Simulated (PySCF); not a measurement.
## Electronic structure of CH8B2SSi in real space

The calculation's input:

```
{"job": {"kind": "nmr", "xc": "PBE0", "basis": "pcSseg-1"}, "charge": 0, "multiplicity": 1}
B     -0.963849    -0.498853    -1.238573
C     -1.257626     0.279202     0.148467
B     -0.932868    -0.492870     1.405402
S      0.003771     1.154719    -0.870894
Si     1.957802     0.579951    -0.082446
H     -0.250271    -1.434027    -1.233367
H     -1.738053    -0.367273    -2.111056
H     -2.154192     0.889014     0.107978
H     -1.824373    -0.825686     2.087422
H      0.160044    -0.834244     1.663208
H      2.155631    -0.856285    -0.194059
H      2.829572     1.323650    -0.983010
H      2.010023     1.083188     1.283200
```

Launched as:

```sh
OMP_NUM_THREADS=1 python probes_run.py task.json out
```

Geometry: GFN2-xTB.

Method: PBE0/pcSseg-1, SCF density, gas phase, non-relativistic in PySCF 2.14.0.

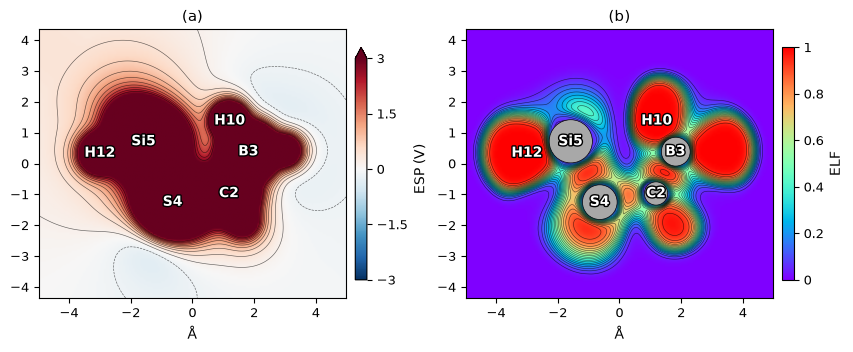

Figure 1. (a) electrostatic potential; (b) ELF on the plane of atoms C2, S4 and Si5. Grey discs cover the atomic cores in the ELF map.

> What does the map show?

The section cuts through C, B, S, Si and H sites.
C–B (1.51 Å): the ELF peaks at about 0.95 between the atoms; localised, covalent bonding.
C–S (1.84 Å): the ELF peaks at about 0.85 between the atoms (a covalent bond).
Si–S (2.18 Å): the ELF peaks at about 0.95 between the atoms: localised, covalent bonding.
B–H (1.17 Å): the ELF climbs to about 1 towards the hydrogen, as it does in any bond to H; a covalent bond by its length.
The ELF also peaks beside S4, away from the bonds: lone-pair regions.
In this plane, outside the dense part of the molecule, the potential is most negative (−0.3 V) near S4.

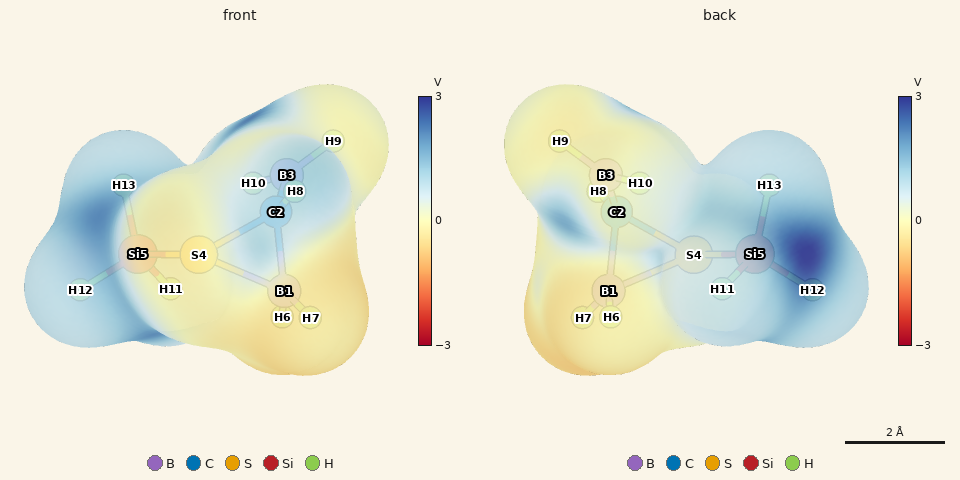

Figure 2. The electrostatic potential painted on the density surface at 0.004 e/bohr³, seen from the front and from behind; red is negative and blue positive.

> Where is the surface potential most negative and most positive?

The most negative region (about −0.7 V, or −16 kcal/mol for a unit charge) lies over H6, the most positive (about +2.8 V, or +65 kcal/mol for a unit charge) over Si5.

Cost: the PBE0/pcSseg-1 NMR shielding run behind this (13 atoms in its input) took 54 s of wall time on one thread of Intel Xeon at 2.5 GHz, with a peak memory of 0.69 GiB. The host was shared, so the time is rough.
